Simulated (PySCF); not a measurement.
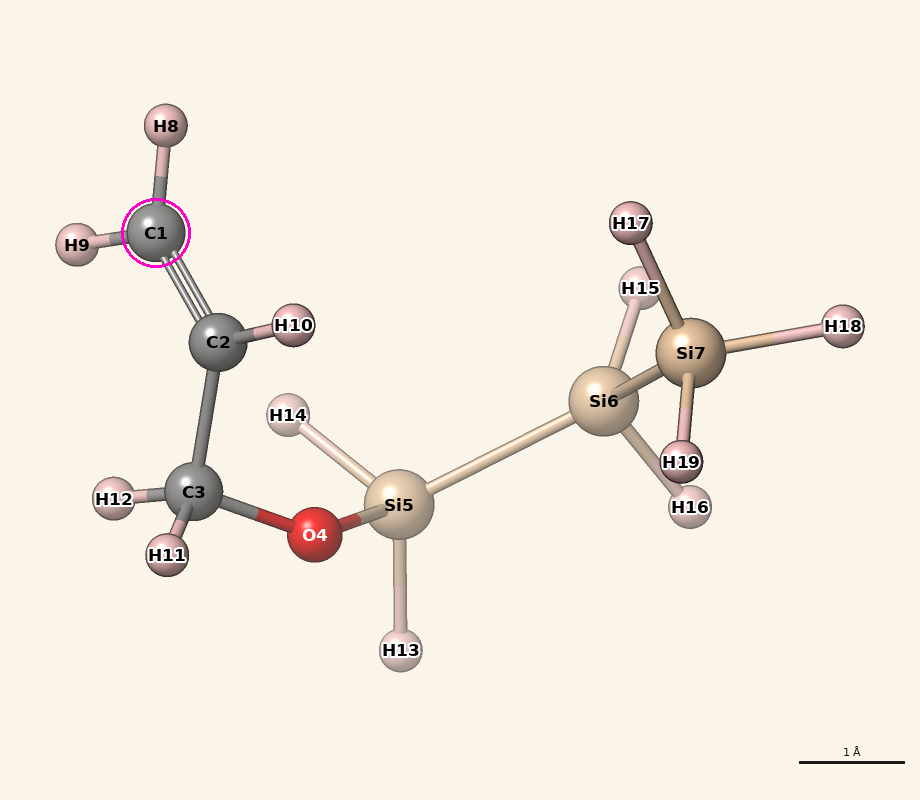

Orthographic view. Distant atoms are faded towards the background colour. Geometry: a frame of a GFN2-xTB molecular-dynamics simulation, not a minimum.

Q: Which atoms are bonded to the circled atom?

A: The circled atom is C1; it is bonded to C2, H8, H9.

Q: What is the shortest path along bonds from the circled atom to H15?

A: C1–C2–C3–O4–Si5–Si6–H15, 6 bonds; through space the two are 5.18 Å apart.

Q: Of C2 and H10, which is nearer the viewer?

A: H10; the bond to C2 points away from the viewer, so it looks shorter than its 1.05 Å.

Timing: the PBE0/pcSseg-1 NMR shielding run behind this (19 atoms in its input) needed 84 s of wall time on one thread (processor not recorded).
